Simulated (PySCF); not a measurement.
C5H10SSi

Input file:

```
{"job": {"kind": "uv", "xc": "PBE0", "basis": "def2-SVPD", "nstates": 8, "ntriplets": 3}, "charge": 0, "multiplicity": 1}
C     -1.596504     1.763045     0.849718
C     -1.472268     0.636563     0.199178
C     -2.089541    -0.541533    -0.412815
C     -0.576564    -0.367453    -0.386790
C      0.258774    -1.238300     0.508014
S      1.671252    -0.338117     1.260235
Si     2.816166     0.208191    -0.462992
H     -2.562449     2.157317     1.122029
H     -0.734283     2.338621     1.145014
H     -2.527032    -1.289535     0.234082
H     -2.600226    -0.437643    -1.359963
H     -0.093219    -0.119556    -1.327273
H      0.666341    -2.094581    -0.031082
H     -0.322851    -1.590799     1.358839
H      2.206454     1.354894    -1.129104
H      2.822225    -0.947047    -1.355649
H      4.126728     0.517962     0.077572
```

Run with:

```sh
OMP_NUM_THREADS=1 python probes_run.py task.json out
```

Geometry: GFN2-xTB.

Theory: PySCF 2.14.0, PBE0/def2-SVPD, SCF density, gas phase.

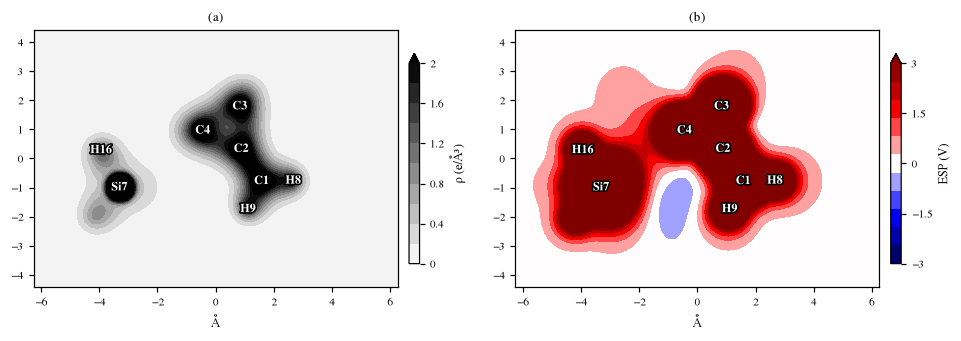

Figure 1. (a) total electron density; (b) electrostatic potential on the plane of atoms C1, C2 and C3.

### Describe what can be read from this map.

The section cuts through C, Si and H sites. C–C (1.31 Å): ρ is about 2.3 e/Å³ halfway. C–H (1.08 Å): the density is about 2 e/Å³ at the midpoint. C–C (1.46 Å): the density is about 1.7 e/Å³ at the midpoint. Si–H (1.46 Å): the density is about 0.79 e/Å³ at the midpoint. In this plane, outside the dense part of the molecule, the potential is most negative (−0.6 V) near S6, which lies off the plane.

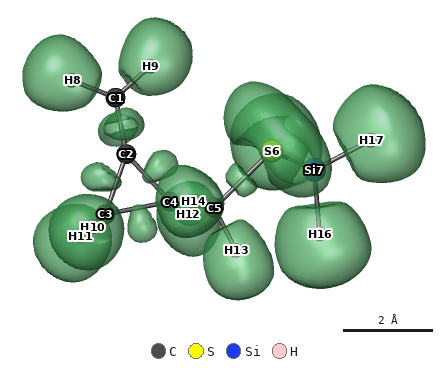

Figure 2. Isosurface of the ELF at 0.8 (green), seen at a tilt. Only the valence region is drawn (cores and ρ < 0.01 e/Å³ removed).

### What do the ELF domains correspond to?

At this value the surface marks out five regions between bonded C–C atoms (shared pairs), one region between bonded C–S atoms (shared pairs), ten regions around hydrogen nuclei and one region on S in which the atom's valence shell and bonds are merged. Along the contacts the grid gives the following. C–C (1.31 Å): the ELF peaks at about 0.90 between the atoms (a multiple bond). C–S (1.84 Å): the ELF peaks at about 0.90 between the atoms; a shared electron pair.

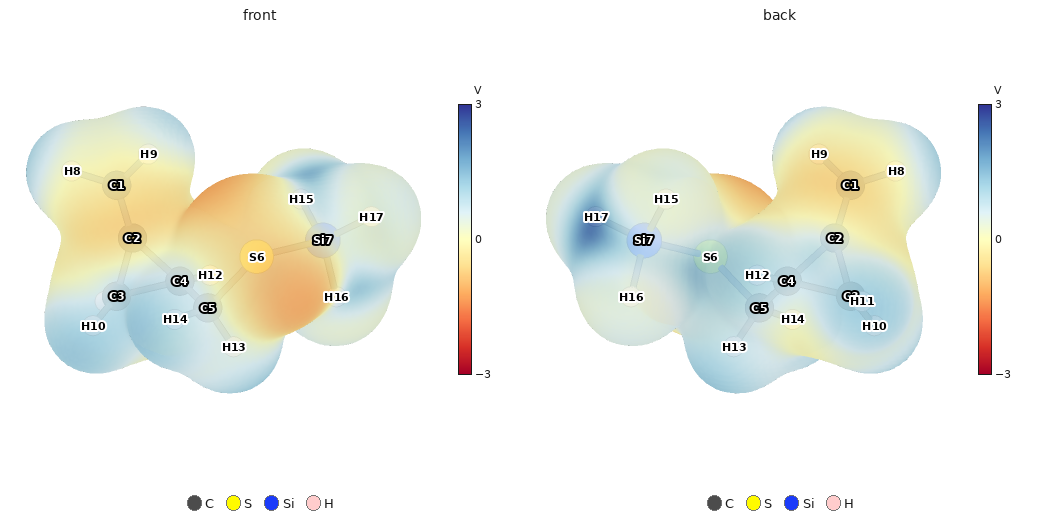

Figure 3. The molecular electrostatic potential painted on the density surface at 0.004 e/bohr³, seen from the front and from behind; red is negative and blue positive.

### Describe the electrostatic potential map.

The most negative region (about −1.2 V) lies over S6, the most positive (about +2.0 V) over Si7.

### How polar is the molecule by this calculation?

Its dipole moment is 1.75 D.

Timing: the TDDFT PBE0/def2-SVPD run behind this (17 atoms in its input) took 93 s of wall time on one thread of Arm Neoverse N1, with a peak memory of 0.92 GiB. The host was shared, so the time is rough.
